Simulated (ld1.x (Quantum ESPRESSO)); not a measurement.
# Mn: generating and testing an ultrasoft potential, part 2 of 2

Aim: build the potential from the settings below, then test how well it stands in for the atom: other configurations, scattering, ghost states and the plane-wave cutoff that it needs.

ld1.x (Quantum ESPRESSO) 7.5; LDA (PW92), scalar-relativistic. The steps go on from the part before.

## (3) Configuration tests

Mn.test.in

```
 &input
   title='Mn', zed=25., rel=1, dft='PW', iswitch=2,
   config='[Ar] 3d5 4s2 4p0'
 /
 &test
   file_pseudo='Mn.UPF', nconf=10,
   configts(1)='3s2 3p6 3d5 4s2 4p0',
   configts(2)='3s2 3p6 3d5 4s1 4p0',
   configts(3)='3s2 3p6 3d5 4s0 4p0',
   configts(4)='3s2 3p6 3d4 4s0 4p0',
   configts(5)='3s1 3p6 3d5 4s2 4p0',
   configts(6)='3s2 3p6 3d5 4s1.5 4p0',
   configts(7)='3s2 3p6 3d5.5 4s1.5 4p0',
   configts(8)='3s2 3p6 3d6 4s1 4p0',
   configts(9)='3s2 3p6 3d5 4s2 4p0', lsdts(9)=1,
   configts(10)='3s2 3p6 3d5 4s1 4p0', lsdts(10)=1
 /
```

Command:

```bash
$ ld1.x < Mn.test.in > Mn.test.out
```

Mn.test.out, the pseudopotential blocks, each with the warnings that came before it:

```text
     Warning: n=1, l=0 expected 0 nodes, found 1
     Warning: n=3, l=1 expected 1 nodes, found 2
     ---------------------- Testing the pseudopotential ----------------------

     Mn
     scalar relativistic calculation

     atomic number is 25.00   valence charge is 15.00
     dft =PW   lsd =0 sic =0 latt =0  beta=0.20 tr2=1.0E-14
     mesh =1187 r(mesh) = 100.09544 xmin = -7.00 dx = 0.01250

     n l     nl             e AE (Ry)        e PS (Ry)    De AE-PS (Ry)
     1 0     3S   1( 2.00)       -6.27732       -6.45676        0.17944  !
     2 1     3P   1( 6.00)       -4.00492       -4.18055        0.17563  !
     3 2     3D   1( 5.00)       -0.51516       -0.67921        0.16405  !
     2 0     4S   1( 2.00)       -0.38828       -0.32480       -0.06348  !
     3 1     4P   1( 0.00)       -0.10807       -0.10807        0.00000

     eps = 5.9E-15  iter = 21

     Etot =   -2312.282994 Ry,   -1156.141497 Ha,  -31460.212834 eV
     Etotps =  -208.158409 Ry,    -104.079204 Ha,   -2832.139432 eV

     Ekin =      66.269258 Ry,      33.134629 Ha,     901.639183 eV
     Encl =    -456.503788 Ry,    -228.251894 Ha,   -6211.050450 eV
     Ehrt =     172.981318 Ry,      86.490659 Ha,    2353.530734 eV
     Ecxc =     -21.833419 Ry,     -10.916710 Ha,    -297.058805 eV
     Epseu=      30.928223 Ry,      15.464111 Ha,     420.799905 eV

     ---------------------- End of pseudopotential test ----------------------

     ---------------------- Testing the pseudopotential ----------------------

     Mn
     [...]
     n l     nl             e AE (Ry)        e PS (Ry)    De AE-PS (Ry)
     1 0     3S   1( 2.00)       -6.88757       -6.98598        0.09841  !
     2 1     3P   1( 6.00)       -4.61578       -4.71203        0.09624  !
     3 2     3D   1( 5.00)       -1.11826       -1.20824        0.08998  !
     2 0     4S   1( 1.00)       -0.89400       -0.75518       -0.13882  !
     3 1     4P   1( 0.00)       -0.54310       -0.54310        0.00000

     eps = 7.7E-15  iter = 29

     Etot =   -2311.647476 Ry,   -1155.823738 Ha,  -31451.566162 eV
     Etotps =  -207.622641 Ry,    -103.811321 Ha,   -2824.849943 eV
     dEtot_ae =       0.635519 Ry
     dEtot_ps =       0.535768 Ry,   Delta E=       0.099751 Ry

     [...]
     ---------------------- End of pseudopotential test ----------------------

     ---------------------- Testing the pseudopotential ----------------------

     Mn
     [...]
     n l     nl             e AE (Ry)        e PS (Ry)    De AE-PS (Ry)
     1 0     3S   1( 2.00)       -7.59333       -7.58501       -0.00833  !
     2 1     3P   1( 6.00)       -5.32158       -5.31469       -0.00689  !
     3 2     3D   1( 5.00)       -1.80966       -1.80544       -0.00422
     2 0     4S   1( 0.00)       -1.43895       -1.19428       -0.24467  !
     3 1     4P   1( 0.00)       -1.02183       -0.93614       -0.08568  !

     eps = 7.8E-15  iter = 14

     Etot =   -2310.481058 Ry,   -1155.240529 Ha,  -31435.696246 eV
     Etotps =  -206.642265 Ry,    -103.321133 Ha,   -2811.511248 eV
     dEtot_ae =       1.801936 Ry
     dEtot_ps =       1.516144 Ry,   Delta E=       0.285792 Ry

     [...]
     ---------------------- End of pseudopotential test ----------------------

     ---------------------- Testing the pseudopotential ----------------------

     Mn
     [...]
     n l     nl             e AE (Ry)        e PS (Ry)    De AE-PS (Ry)
     1 0     3S   1( 2.00)       -8.92342       -9.01661        0.09319  !
     2 1     3P   1( 6.00)       -6.63290       -6.70378        0.07088  !
     3 2     3D   1( 4.00)       -3.04968       -3.11574        0.06606  !
     2 0     4S   1( 0.00)       -2.21712       -1.84851       -0.36861  !
     3 1     4P   1( 0.00)       -1.71334       -1.71334        0.00000

     eps = 7.7E-15  iter = 21

     Etot =   -2308.069150 Ry,   -1154.034575 Ha,  -31402.880565 eV
     Etotps =  -204.205881 Ry,    -102.102941 Ha,   -2778.362557 eV
     dEtot_ae =       4.213844 Ry
     dEtot_ps =       3.952527 Ry,   Delta E=       0.261317 Ry

     [...]
     ---------------------- End of pseudopotential test ----------------------

     ---------------------- Testing the pseudopotential ----------------------

     Mn
     [...]
     n l     nl             e AE (Ry)        e PS (Ry)    De AE-PS (Ry)
     1 0     3S   1( 1.00)       -7.44828       -7.80179        0.35350  !
     2 1     3P   1( 6.00)       -5.15747       -5.47067        0.31320  !
     3 2     3D   1( 5.00)       -1.58483       -1.88732        0.30248  !
     2 0     4S   1( 2.00)       -1.02344       -0.87625       -0.14719  !
     3 1     4P   1( 0.00)       -0.63051       -0.63051        0.00000

     eps = 4.7E-15  iter = 30

     Etot =   -2305.443419 Ry,   -1152.721710 Ha,  -31367.155676 eV
     Etotps =  -201.053063 Ry,    -100.526531 Ha,   -2735.466275 eV
     dEtot_ae =       6.839575 Ry
     dEtot_ps =       7.105346 Ry,   Delta E=      -0.265771 Ry

     [...]
     ---------------------- End of pseudopotential test ----------------------

     ---------------------- Testing the pseudopotential ----------------------

     Mn
     [...]
     n l     nl             e AE (Ry)        e PS (Ry)    De AE-PS (Ry)
     1 0     3S   1( 2.00)       -6.56860       -6.71022        0.14163  !
     2 1     3P   1( 6.00)       -4.29655       -4.43501        0.13846  !
     3 2     3D   1( 5.00)       -0.80366       -0.93275        0.12909  !
     2 0     4S   1( 1.50)       -0.63280       -0.53364       -0.09916  !
     3 1     4P   1( 0.00)       -0.31523       -0.31523        0.00000

     eps = 9.9E-15  iter = 19

     Etot =   -2312.028554 Ry,   -1156.014277 Ha,  -31456.750992 eV
     Etotps =  -207.944448 Ry,    -103.972224 Ha,   -2829.228344 eV
     dEtot_ae =       0.254441 Ry
     dEtot_ps =       0.213961 Ry,   Delta E=       0.040480 Ry

     [...]
     ---------------------- End of pseudopotential test ----------------------

     ---------------------- Testing the pseudopotential ----------------------

     Mn
     [...]
     n l     nl             e AE (Ry)        e PS (Ry)    De AE-PS (Ry)
     1 0     3S   1( 2.00)       -6.10637       -6.20755        0.10117  !
     2 1     3P   1( 6.00)       -3.83949       -3.94380        0.10430  !
     3 2     3D   1( 5.50)       -0.37693       -0.47882        0.10189  !
     2 0     4S   1( 1.50)       -0.35080       -0.28559       -0.06521  !
     3 1     4P   1( 0.00)       -0.09013       -0.09013        0.00000

     eps = 9.2E-15  iter = 20

     Etot =   -2312.320403 Ry,   -1156.160201 Ha,  -31460.721801 eV
     Etotps =  -208.293528 Ry,    -104.146764 Ha,   -2833.977822 eV
     dEtot_ae =      -0.037408 Ry
     dEtot_ps =      -0.135119 Ry,   Delta E=       0.097711 Ry

     [...]
     ---------------------- End of pseudopotential test ----------------------

     ---------------------- Testing the pseudopotential ----------------------

     Mn
     [...]
     n l     nl             e AE (Ry)        e PS (Ry)    De AE-PS (Ry)
     1 0     3S   1( 2.00)       -5.96504       -6.00870        0.04366  !
     2 1     3P   1( 6.00)       -3.70254       -3.75373        0.05119  !
     3 2     3D   1( 6.00)       -0.26506       -0.32182        0.05676  !
     2 0     4S   1( 1.00)       -0.31847       -0.24943       -0.06904  !
     3 1     4P   1( 0.00)       -0.07498       -0.07498        0.00000

     eps = 7.6E-15  iter = 27

     Etot =   -2312.312744 Ry,   -1156.156372 Ha,  -31460.617603 eV
     Etotps =  -208.358334 Ry,    -104.179167 Ha,   -2834.859546 eV
     dEtot_ae =      -0.029750 Ry
     dEtot_ps =      -0.199925 Ry,   Delta E=       0.170175 Ry

     [...]
     ---------------------- End of pseudopotential test ----------------------

     ---------------------- Testing the pseudopotential ----------------------

     Mn
     [...]
     n l     nl             e AE (Ry)        e PS (Ry)    De AE-PS (Ry)
     1 0     3S   1( 1.00)       -6.38306       -6.56017        0.17711  !
     2 1     3P   1( 3.00)       -4.10915       -4.28682        0.17767  !
     3 2     3D   1( 5.00)       -0.61095       -0.77567        0.16472  !
     2 0     4S   1( 1.00)       -0.41835       -0.34301       -0.07535  !
     3 1     4P   1( 0.00)       -0.12182       -0.12182        0.00000
     1 0     3S   2( 1.00)       -6.02023       -6.13515        0.11492  !
     2 1     3P   2( 3.00)       -3.75518       -3.87458        0.11940  !
     3 2     3D   2( 0.00)       -0.30475       -0.39618        0.09143  !
     2 0     4S   2( 1.00)       -0.34166       -0.29886       -0.04280  !
     3 1     4P   2( 0.00)       -0.09220       -0.09220        0.00000

     eps = 3.4E-15  iter = 19

     Etot =   -2312.668648 Ry,   -1156.334324 Ha,  -31465.459924 eV
     Etotps =  -208.601156 Ry,    -104.300578 Ha,   -2838.163312 eV
     dEtot_ae =      -0.385654 Ry
     dEtot_ps =      -0.442747 Ry,   Delta E=       0.057093 Ry

     [...]
     ---------------------- End of pseudopotential test ----------------------

     ---------------------- Testing the pseudopotential ----------------------

     Mn
     [...]
     n l     nl             e AE (Ry)        e PS (Ry)    De AE-PS (Ry)
     1 0     3S   1( 1.00)       -6.99234       -7.09032        0.09798  !
     2 1     3P   1( 3.00)       -4.71893       -4.81821        0.09928  !
     3 2     3D   1( 5.00)       -1.21654       -1.30625        0.08971  !
     2 0     4S   1( 1.00)       -0.94481       -0.79463       -0.15018  !
     3 1     4P   1( 0.00)       -0.57849       -0.56311       -0.01537  !
     1 0     3S   2( 1.00)       -6.61886       -6.66147        0.04261  !
     2 1     3P   2( 3.00)       -4.35245       -4.40082        0.04837  !
     3 2     3D   2( 0.00)       -0.87520       -0.93324        0.05804  !
     2 0     4S   2( 0.00)       -0.76093       -0.64800       -0.11293  !
     3 1     4P   2( 0.00)       -0.44602       -0.44602        0.00000

     eps = 7.7E-15  iter = 23

     Etot =   -2312.111987 Ry,   -1156.055994 Ha,  -31457.886166 eV
     Etotps =  -208.118769 Ry,    -104.059385 Ha,   -2831.600108 eV
     dEtot_ae =       0.171007 Ry
     dEtot_ps =       0.039640 Ry,   Delta E=       0.131367 Ry

     [...]
     ---------------------- End of pseudopotential test ----------------------
```

Energies count from the reference configuration 3s2 3p6 3d5 4s2 4p0; the error is all-electron less pseudo. Spin-polarised rows fill open shells by Hund's rule and count from the unpolarised reference.

```tsv
valence configuration	charge	ΔE all-electron (eV)	error AE − PS (meV)
3s2 3p6 3d5 4s1 4p0	+1	8.647	+1357
3s2 3p6 3d5 4s0 4p0	+2	24.517	+3888
3s2 3p6 3d4 4s0 4p0	+3	57.332	+3555
3s1 3p6 3d5 4s2 4p0	+1	93.057	-3616
3s2 3p6 3d5 4s1.5 4p0	+0.5	3.462	+551
3s2 3p6 3d5.5 4s1.5 4p0	0	-0.509	+1329
3s2 3p6 3d6 4s1 4p0	0	-0.405	+2315
3s2 3p6 3d5 4s2 4p0 (spin-polarised)	0	-5.247	+777
3s2 3p6 3d5 4s1 4p0 (spin-polarised)	+1	2.327	+1787
```

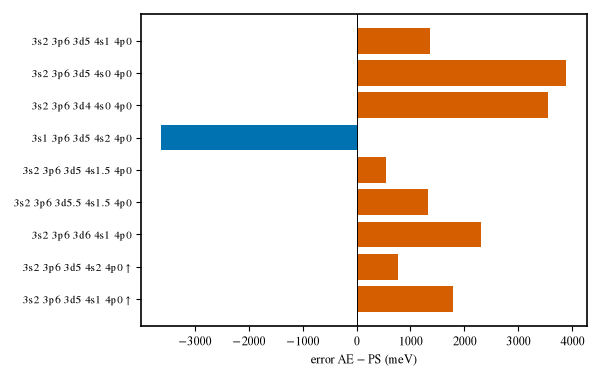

Error of the potential in each test configuration; ↑ marks spin-polarised tests.

## (4) Logarithmic derivatives

Taken from the files of the generation run. The phase is arctan(r·u′/u) with u = r·R, unwrapped, with energies in Ry. A pole is an energy at which the radial function vanishes at the test radius. The pseudo phase is shifted by a multiple of π to meet the all-electron one at the reference energy. Levels narrower than the energy grid can be missing from the poles. Left out: s, p, where the overlap operator is not positive , so their phases aren't trusted. The last column is the largest difference on the grid between −1 and +1 Ry.

| channel | radius (bohr) | reference (Ry) | poles AE | poles PS | window around the reference with phases within 0.05 rad (Ry) | largest difference near zero (rad) |
| --- | --- | --- | --- | --- | --- | --- |
| d | 1.84 | -0.52 | 0.16 | -0.02 | not even at the reference energy | 0.620 |

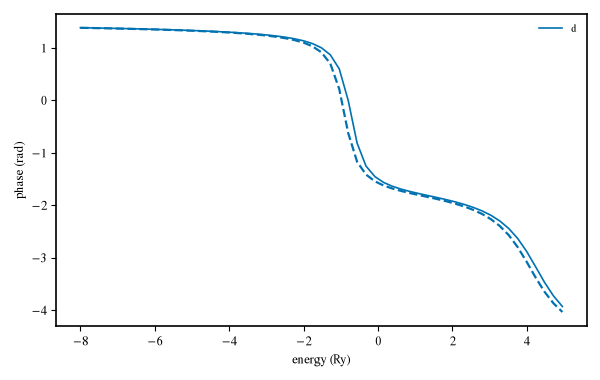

Phases by channel: all-electron solid, pseudo dashed.

## (5) Cutoff and ghost test in a Bessel basis

A separate test, outside the generator: the pseudo-atom's Hamiltonian at the reference potential is diagonalised in spherical Bessel functions j_l(qr) that vanish at 20 bohr, with q² up to the cutoff.

Even at 400 Ry an occupied level stays 131 mRy from its reference, so no cutoffs are read; the levels have long settled, so the basis size isn't the cause: the level found isn't the valence state, or the test fails for this file. The overlap operator is not positive in s, p (lowest eigenvalue -2.493), so the test is not defined there. The ghost test is not conclusive.

## (6) What came out

What follows sums up all 2 parts.

| quantity | value |
| --- | --- |
| cutoffs | not determined |
| bound ghosts | not determined |
| largest miss of a reference level | 2441 meV (3s) |
| largest test error (AE − PS), unpolarised tests | +3888 meV, for 3s2 3p6 3d5 4s0 4p0 |
| largest phase difference near zero energy, channels read | 0.620 rad |
| lowest eigenvalue of the overlap (Bessel basis) | -2.493 (p) |

The overlap operator is not positive definite in s, p, so a plane-wave run would break down once the basis is large enough. Already in the reference configuration the 3s level is off by 2441 meV. The worst unpolarised test, 3s2 3p6 3d5 4s0 4p0, is off by 3888 meV on 24.5 eV; by total energies transferability rates as poor. Even at 400 Ry an occupied level stays 131 mRy from its reference, so no cutoffs are read; the levels have long settled, so the basis size isn't the cause: the level found isn't the valence state, or the test fails for this file. Ghosts could not be judged. Of the channels read, d scatters worst near zero energy, by up to 0.62 rad. All of this concerns the isolated atom, not yet a solid.

The calculation behind this needed 1.8 s on one thread of Arm Neoverse V2. The machine was shared with other jobs, which can slow a run.
